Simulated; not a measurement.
# SnI2 (model cell, started as fluorite): a soft mode frozen in, part 2 of 2

Which phase does SnI2 (model cell, started as fluorite) fall into along its unstable mode, and how much energy does it gain?

DFT r2SCAN, scalar-relativistic, plane waves, PAW.

So far, highest frequency on the path or at a solved wavevector (cm⁻¹): step 2 (the dispersion) 113. Also lowest frequency on the path (cm⁻¹): step 2 -53.6.

The structure was built from a prototype and need not be the compound's stable phase.

## (6) Relaxing from the distorted cell

Starting from the lowest point found, all atoms and the cell are let go, so that strain and other modes of the same symmetry can join in.

The input, input.yaml:

```yaml
crystal:
  lattice:
    - [0.0, -3.9145805793, -3.9145805793]
    - [0.0, 3.9145805793, -3.9145805793]
    - [7.8291611585, 0.0, 0.0]
  atoms:
    - { symbol: Sn, position: [0.057477422, 0.057477422, 0.0] }
    - { symbol: Sn, position: [0.442522578, 0.442522578, 0.5] }
    - { symbol: I, position: [0.0068901192, 0.4931098808, 0.75] }
    - { symbol: I, position: [0.4931098808, 0.0068901192, 0.25] }
    - { symbol: I, position: [1.0068901192, 0.4931098808, 0.25] }
    - { symbol: I, position: [0.4931098808, 0.0068901192, 0.75] }
kpoints:
  mp_grid: { grid: [4, 4, 4] }
hamiltonian:
  xc: r2scan
scf:
  occupations: { method: fixed }
output:
  forces: true
  stress: true
  eigenvalues: true
relax:
  adjacent_minimum: "off"
  f_tol: 0.002
  max_steps: 120
  cell: { stress_tol: 0.03 }
```

Run with:

```console
dft run input.yaml --threads 4 --pin off --max-ram 7168MiB --backend cpu --events-out ev --progress --plain --runs-dir out
```

Numbers of over 12 decimals in the logs are rounded to 6 here.

What it wrote:

```text
[...]
Crystal: 6 atoms, lattice volume = 239.947 Å³
Basis set: ecut = 500 eV, 6097 PW (Γ), exchange–correlation on 180×180×240 points (64 copies of the dense FFT grid, shifted against one another)
Bands: 58, of which v1, the nominal top of the filled ones, is band 48 counted from 1 (47 counted from 0)
Symmetry: 8 space group operations
[...]
k-points: 21 of 64
[...]
SCF iter   1: F=—  HF=-42191.693619 eV  |F-HF|=—  |Δ(HF+E_count)|=         —  Δρ=3.13e-3  dr2=2.65e-2  dr2_τ=3.92e-3  ethr=1.77e-3  ⟨swp⟩=5.1  Hψ=3989  notcnv=0  defer=164
[...]
SCF iter   7: F=-42191.715857 eV  HF=-42191.715857 eV  |F-HF|=3.81e-8  |Δ(HF+E_count)|=   8.58e-7  Δρ=5.43e-6  dr2=9.46e-8  dr2_τ=2.71e-9  ethr=1.04e-10  ⟨swp⟩=16.9  Hψ=8644  notcnv=0
SCF 1 converged in 7 iterations: F = -42191.715857 eV  dr2 = 9.46e-8
[...]
relax step   1: F+E_penalty+E_count = -42191.71585678 eV  Δ(F+E_penalty+E_count) = +0.000e0 eV  max|allowed force component| = 1.428e-1 eV/Å  Δτ_max = 0.0000 Å  P = +1.434 GPa  Ω = 239.947 Å³  (7 SCF iters, dr2 threshold 1.00e-7 eV, accepted)
Crystal: 6 atoms, lattice volume = 250.843 Å³
Basis set: ecut = 500 eV, 6381 PW (Γ), exchange–correlation on 180×180×240 points (64 copies of the dense FFT grid, shifted against one another)
[...]
iter 1 solved again at ethr=8.68e-5 eV; its pass at ethr=3.10e-3 eV (dr2=8.33e-2 eV) is discarded
[...]
SCF iter   7: F=-42191.794272 eV  HF=-42191.794272 eV  |F-HF|=6.99e-8  |Δ(HF+E_count)|=   2.56e-7  Δρ=3.89e-6  dr2=8.45e-8  dr2_τ=5.71e-10  ethr=6.25e-10  ⟨swp⟩=15.2  Hψ=7022  notcnv=0
SCF 2 converged in 7 iterations: F = -42191.794272 eV  dr2 = 8.45e-8
relax step   2: F+E_penalty+E_count = -42191.79427241 eV  Δ(F+E_penalty+E_count) = -7.842e-2 eV  max|allowed force component| = 2.018e-1 eV/Å  Δτ_max = 0.0605 Å  P = +0.154 GPa  Ω = 250.843 Å³  energy of the carried Pulay correction = -1.197e-3 eV  (7 SCF iters, dr2 threshold 6.00e-7 eV, accepted)
Crystal: 6 atoms, lattice volume = 256.669 Å³
Basis set: ecut = 500 eV, 6545 PW (Γ), exchange–correlation on 180×180×240 points (64 copies of the dense FFT grid, shifted against one another)
[...]
SCF iter   7: F=-42191.829258 eV  HF=-42191.829258 eV  |F-HF|=4.00e-8  |Δ(HF+E_count)|=   5.60e-9  Δρ=5.41e-6  dr2=1.38e-7  dr2_τ=9.14e-10  ethr=6.25e-10  ⟨swp⟩=14.9  Hψ=6891  notcnv=0
SCF 3 converged in 7 iterations: F = -42191.829258 eV  dr2 = 1.38e-7
relax step   3: F+E_penalty+E_count = -42191.82925782 eV  Δ(F+E_penalty+E_count) = -3.499e-2 eV  max|allowed force component| = 1.792e-1 eV/Å  Δτ_max = 0.0710 Å  P = -0.024 GPa  Ω = 256.669 Å³  energy of the carried Pulay correction = -1.816e-3 eV  (7 SCF iters, dr2 threshold 6.00e-7 eV, accepted)
[...]
relax step   4: F+E_penalty+E_count = -42191.86688147 eV  Δ(F+E_penalty+E_count) = -3.762e-2 eV  max|allowed force component| = 1.170e-1 eV/Å  Δτ_max = 0.1938 Å  P = +0.379 GPa  Ω = 268.103 Å³  energy of the carried Pulay correction = -2.989e-3 eV  (7 SCF iters, dr2 threshold 6.00e-7 eV, accepted)
[...]
relax step   5: F+E_penalty+E_count = -42191.86751184 eV  Δ(F+E_penalty+E_count) = -6.304e-4 eV  max|allowed force component| = 6.476e-2 eV/Å  Δτ_max = 0.0375 Å  P = +0.084 GPa  Ω = 276.599 Å³  energy of the carried Pulay correction = -3.828e-3 eV  (6 SCF iters, dr2 threshold 6.00e-7 eV, accepted)
[...]
relax step   6: F+E_penalty+E_count = -42191.87350821 eV  Δ(F+E_penalty+E_count) = -5.996e-3 eV  max|allowed force component| = 1.273e-2 eV/Å  Δτ_max = 0.0293 Å  P = -0.028 GPa  Ω = 272.588 Å³  energy of the carried Pulay correction = -3.435e-3 eV  (6 SCF iters, dr2 threshold 2.62e-7 eV, accepted)
[...]
relax step   7: F+E_penalty+E_count = -42191.87365213 eV  Δ(F+E_penalty+E_count) = -1.439e-4 eV  max|allowed force component| = 2.610e-3 eV/Å  Δτ_max = 0.0035 Å  P = +0.008 GPa  Ω = 272.545 Å³  energy of the carried Pulay correction = -3.431e-3 eV  (6 SCF iters, dr2 threshold 1.56e-8 eV, accepted)
[...]
relax step   8: F+E_penalty+E_count = -42191.87364872 eV  Δ(F+E_penalty+E_count) = +3.404e-6 eV  max|allowed force component| = 6.765e-4 eV/Å  Δτ_max = 0.0006 Å  P = -0.000 GPa  Ω = 272.673 Å³  energy of the carried Pulay correction = -3.444e-3 eV  (5 SCF iters, dr2 threshold 4.26e-10 eV, accepted)
[...]
SCF iter   9: F=-42191.878365 eV  HF=-42191.878365 eV  |F-HF|=0.00e0  |Δ(HF+E_count)|=  2.91e-11  Δρ=3.38e-8  dr2=8.76e-12  dr2_τ=8.72e-14  ethr=1.00e-12  ⟨swp⟩=20.2  Hψ=8605  notcnv=0
SCF 9 converged in 9 iterations: F = -42191.878365 eV  dr2 = 8.76e-12
relax step   9: F+E_penalty+E_count = -42191.87836466 eV  Δ(F+E_penalty+E_count) = -4.716e-3 eV  max|allowed force component| = 7.711e-4 eV/Å  Δτ_max = 0.0000 Å  P = +0.009 GPa  Ω = 272.673 Å³  stress off target by 1.17e-2 GPa  SCF on the basis re-selected at this cell (its energy is not comparable with the rows above)  (9 SCF iters)
basis re-selected at this cell: Δ(F+E_penalty+E_count) = -4.716e-3 eV, ΔP = +0.009 GPa vs the last step (what re-selecting the basis moved, of the pressure what is left beyond the Pulay correction that the steps carried, after the strain that the cell walked since its last selection, with what the two solves' SCF thresholds leave and, on support functions, any second-order correction that the steps lacked; it is no m [...]
SCF converged after 9 iterations
Free energy (F): -42191.878365 eV
[...]
Internal energy: -42191.878365 eV  (E = F + TS)
E sigma→0 (E₀):  -42191.878365 eV
Fermi energy:    3.742559 eV
[...]
--- Forces (eV/Å), atoms counted from 1 ---
  atom   1  Sn    -0.00000000    -0.00000000    -0.00077108
  atom   2  Sn     0.00000000     0.00000000     0.00077108
  atom   3  I     -0.00000000    -0.00044911     0.00000000
  atom   4  I     -0.00000000     0.00044911     0.00000000
  atom   5  I      0.00000000    -0.00044911    -0.00000000
  atom   6  I      0.00000000     0.00044911    -0.00000000
  max |Σ_I F_I| component: 6.94e-18 eV/Å
--- Stress (GPa, compression-positive) ---
        0.005762       0.000000       0.000000
        0.000000       0.009789      -0.000000
        0.000000      -0.000000       0.011741
  P = ⅓ Tr σ = 0.0091 GPa (0.091 kbar)
--- Band table (eV; the first three rows and the last of 21) ---
  k-point 0: bands = [... 44 lower, 3.2019, 3.3583, 3.4238, 3.6561, 5.6078, 6.4642, 6.7822, 6.9915, ... 6 higher]
  k-point 1: bands = [... 44 lower, 3.1682, 3.2307, 3.2334, 3.2570, 5.8772, 6.6194, 6.8390, 6.8585, ... 6 higher]
  k-point 2: bands = [... 44 lower, 3.0300, 3.0300, 3.0371, 3.0371, 6.4074, 6.4074, 6.7681, 6.7681, ... 6 higher]
  k-point 20: bands = [... 44 lower, 3.2573, 3.2573, 3.3900, 3.3900, 6.7665, 6.7665, 7.8309, 7.8309, ... 6 higher]
--- Relaxed structure (8 steps of the walk, 8 accepted, 1 SCFs on fresh bases) ---
  F+E_penalty+E_count = -42191.87836466 eV   max|allowed force component| = 7.711e-4 eV/Å   (the final SCF, on the basis selected at the relaxed cell)
  cell:  # Å, volume = 272.6733 Å³
    - [0.0, -4.056924, -4.232415]
    - [0.0, 4.056924, -4.232415]
    - [7.940127, 0.0, 0.0]
  atoms:
    - { symbol: Sn, position: [0.096590, 0.096590, 0] }
    - { symbol: Sn, position: [0.403410, 0.403410, 0.5] }
    - { symbol: I, position: [0.00632569, 0.493674, 0.75] }
    - { symbol: I, position: [0.493674, 0.00632569, 0.25] }
    - { symbol: I, position: [1.006326, 0.493674, 0.25] }
    - { symbol: I, position: [0.493674, 0.00632569, 0.75] }
```

The job ended after 1.7 min (4 threads of Arm Neoverse V1, shared host; peak memory 1.4 GiB).

The steps of the relaxation:

```
step  energy less that of the first step (eV)  largest force component (eV/Å)  pressure (GPa)  volume (Å³)
   1                                   0.0000                          0.1428            1.43       239.95
   2                                  -0.0784                          0.2018            0.15       250.84
   3                                  -0.1134                          0.1792           -0.02       256.67
   4                                  -0.1510                          0.1170            0.38       268.10
   5                                  -0.1517                          0.0648            0.08       276.60
   6                                  -0.1577                          0.0127           -0.03       272.59
   7                                  -0.1578                          0.0026            0.01       272.54
   8                                  -0.1578                          0.0007            0.00       272.67
  9*                                  -0.1625                          0.0008            0.01       272.67
```

Relaxation steps marked * repeat the geometry before them on a plane-wave basis chosen anew for their cell, so energy and pressure can jump there.

Forces are held to the 8 operations that the run works with; a distortion that breaks them can't arise in this run.

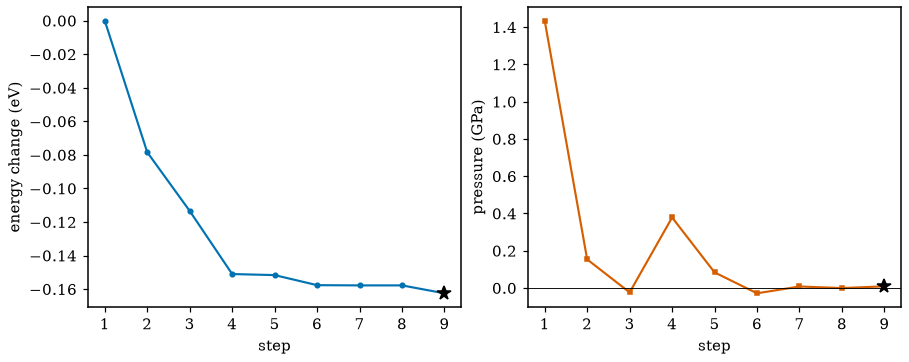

Energy and pressure along the relaxation. Stars mark steps on a basis chosen anew.

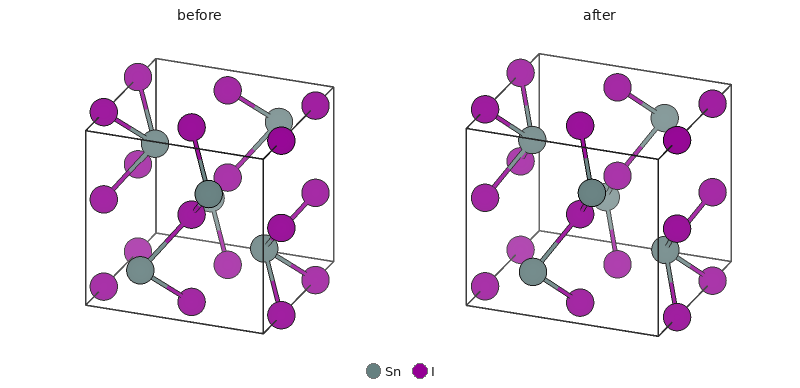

Before and after, at one scale. Bonds to atoms that aren't drawn are left out.

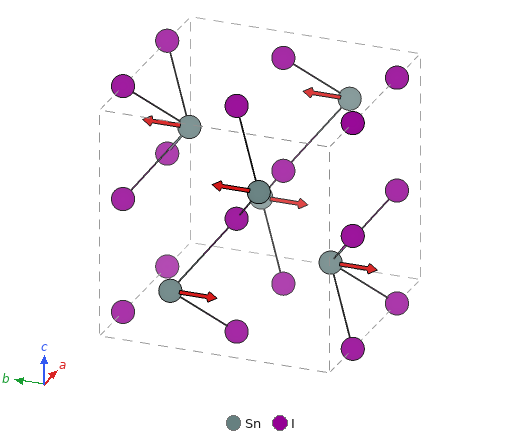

Displacements in the relaxation, exaggerated, measured against the changing cell; the longest in the cell stands for 0.33 Å. Bonds to atoms that aren't drawn are left out. Some periodic images of atoms are drawn too.

```
conventional cell, symmetrised  before  after   change
                         a (Å)   7.829  8.114   +3.6 %
                         b (Å)   7.829  8.465   +8.1 %
                         c (Å)   7.829  7.940   +1.4 %
              volume (Å³/atom)   39.99  45.45  +13.6 %
```

The atoms that moved most (Å, as changes of fractional coordinates times the final cell):

```
atom     dx     dy      dz  length
 Sn2  0.000  0.000   0.331   0.331
 Sn1  0.000  0.000  -0.331   0.331
```

The relaxed structure:

```xyz
6
Lattice="0.0000 -4.0569 -4.2324 0.0000 4.0569 -4.2324 7.9401 0.0000 0.0000" Properties=species:S:1:pos:R:3 pbc="T T T"
Sn    0.0000    0.0000   -0.8176
Sn    3.9701    0.0000   -3.4148
I     5.9551    1.9771   -2.1162
I     1.9850   -1.9771   -2.1162
I     1.9850   -2.0798   -6.3486
I     5.9551   -1.9771   -2.1162
```

This step gave:

```
pressure          : 0.009097 GPa
gap on the k-mesh : 1.865 eV
volume per atom   : 45.45 Å³
```

The distorted start has space group Cmcm; the relaxation ends in Cmcm.

## (7) The new phase in its own primitive cell

The relaxed structure is symmetrised, reduced to its primitive cell and relaxed tightly, as its phonons need.

input.yaml, the sections that differ from step 6:

```yaml
crystal:
  lattice:
    - [4.0569238599, -4.2324150039, 0.0]
    - [4.0569238599, 4.2324150039, 0.0]
    - [0.0, 0.0, 7.9401267808]
  atoms:
    - { symbol: Sn, position: [0.6534101555, 0.3465898445, 0.75] }
    - { symbol: Sn, position: [0.3465898445, 0.6534101555, 0.25] }
    - { symbol: I, position: [0.2563256931, 0.2563256931, 0.5] }
    - { symbol: I, position: [0.7436743069, 0.7436743069, 0.0] }
    - { symbol: I, position: [0.2563256931, 0.2563256931, 0.0] }
    - { symbol: I, position: [0.7436743069, 0.7436743069, 0.5] }
relax:
  adjacent_minimum: "off"
  f_tol: 0.001
  max_steps: 60
  cell: { stress_tol: 0.01 }
# kpoints, hamiltonian, scf, output: as in step 6
```

What it wrote:

```text
[...]
Crystal: 6 atoms, lattice volume = 272.673 Å³
Basis set: ecut = 500 eV, 6925 PW (Γ), exchange–correlation on 180×180×240 points (64 copies of the dense FFT grid, shifted against one another)
Bands: 58, of which v1, the nominal top of the filled ones, is band 48 counted from 1 (47 counted from 0)
Symmetry: 8 space group operations
[...]
k-points: 21 of 64
[...]
cell:  # Å, volume = 273.1416 Å³
    - [4.059372, -4.236495, 0.0]
    - [4.059372, 4.236495, 0.0]
    - [0.0, 0.0, 7.941314]
  atoms:
    - { symbol: Sn, position: [0.653061, 0.346939, 0.75] }
    - { symbol: Sn, position: [0.346939, 0.653061, 0.250000] }
    - { symbol: I, position: [0.256444, 0.256444, 0.500000] }
    - { symbol: I, position: [0.743556, 0.743556, 0] }
    - { symbol: I, position: [0.256444, 0.256444, 0.0] }
    - { symbol: I, position: [0.743556, 0.743556, 0.500000] }
[key lines of the parts left out:]
SCF converged after 6 iterations
Free energy (F): -42191.878376 eV
Fermi energy:    3.723082 eV
P = ⅓ Tr σ = 0.0008 GPa (0.008 kbar)
```

Run time: 58 s. Hardware: 4 threads; peak memory 1.4 GiB; 3.8 min of CPU time.

Little changed from the start: no atom moved by 0.005 Å and no cell edge by 0.1 %.

Numbers from this step:

```
pressure           : 7.85e-4 GPa
gap on the k-mesh  : 1.868 eV
volume per atom    : 45.52 Å³
direct gap on mesh : 1.953 eV
```

The largest force component left is 0.30 meV/Å and the pressure is 0.001 GPa, within the tolerances set. The cell now holds 45.52 Å³/atom.

## (8) Results

```
unstable mode of the parent                                                      : q = (0, -0.5, -0.5), 52i cm⁻¹
depth at the lowest point sampled                                                : 20.8 meV/atom
largest atomic shift at that point                                               : 0.45 Å
space group reached (within 0.01 Å)                                              : Cmcm
energy gained over the parent (first relaxation, on the mesh of the frozen mode) : 47.8 meV/atom
volume per atom, phase reached                                                   : 45.5 Å³
gap on the k-mesh, phase reached                                                 : 1.87 eV
```

**Reading.** Along this mode the structure falls into Cmcm, 47.8 meV/atom below the parent. At the parent's cell the well is 20.76 meV/atom deep on the steps tried, with its lowest point at a shift of 0.45 Å. Relaxing atoms and cell changes the gain by +27.08 meV/atom against the lowest step (energies at zero smearing). The modes of the phase reached were not computed on this path. Of the 3 patterns followed to their end from this parent, this one ends 33.0 meV/atom above the lowest, Pmmn. Each path keeps the symmetry of its pattern, so a lower phase may lie along a pattern not tried. The program warns that the interpolation holds no quadrupole term, so branches close to Γ can be off in this crystal. Spin-orbit coupling is left out, which can matter for the heavy elements here. The starting cell was built on a prototype and not taken from a measurement, so the phase need not exist.

[Logs are printed without paths, hosts, clocks, repeated set-up lines and the standing remarks that a program may print on its own settings, such as how far it seeks lower states.]

[Hosts, paths, dates, database ids (printed as entryN), source tags and the programs' standing remarks are cut or masked in the printed files.]
